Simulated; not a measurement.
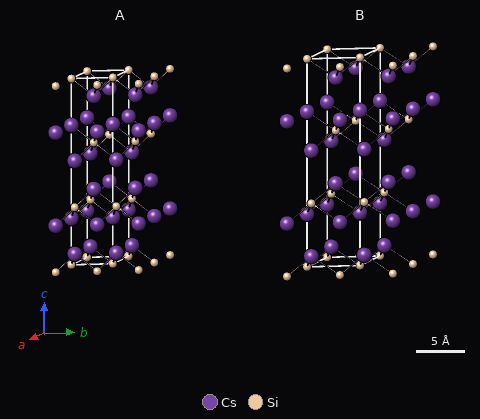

Two geometries of solid Cs₂Si (built on the cadmium chloride_166 type) (coarse preliminary run), drawn at one scale. One is the start of a relaxation, the other its converged end. The picture is a ball-and-stick view of the conventional cell (3 times the calculation's cell), repeated 2 × 2 × 1 with one cell outlined, seen slightly off an axis. Lengths and directions refer to the drawn axes.

These are results of an electronic-structure code, DFT PBE, scalar-relativistic, plane waves, PAW, not measurements. Settings: plane-wave cutoff 420 eV; k-point mesh 6 × 6 × 6; occupations gaussian; smearing width 0.1 eV; no spin polarisation; cell and atoms relaxed; force threshold 0.04 eV/Å; at most 70 steps.

> Which geometry has the lower energy?

Structure B is the relaxed one. Case: anti-cadmium chloride type (R-3m, No. 166). The largest moves relative to the cell, 0.091 Å, are those of Cs atoms. Si stays in place. The drawn cell changes as follows: a = b 4.374 → 5.583 Å (+27.6 %), c 19.817 → 22.135 Å (+11.7 %); the volume changes by +82.0 %. Near-neighbour distances that change, for instance: Cs–Si 3.017 → 3.669 Å. Bond angles that change, for instance: Cs–Si–Cs 92.9° → 99.1°, Cs–Si–Cs 87.1° → 80.9°, Si–Cs–Si 92.9° → 99.1°. The space group stays R-3m (No. 166). After 8 accepted moves (9 points after the start) the energy has fallen by 699 meV per atom. Largest force component: 1.7 eV/Å at the start, 0.00042 eV/Å at the end. The pressure goes from 11.57 to 0.06 GPa. The SCF was repeated once at an unchanged geometry on a basis and grid sized afresh for the cell, which shifted the energy by 19.3 meV per atom at most. The run took 52 s on 1 thread of Arm Neoverse V1, with other jobs on the host, peak memory 0.45 GiB.
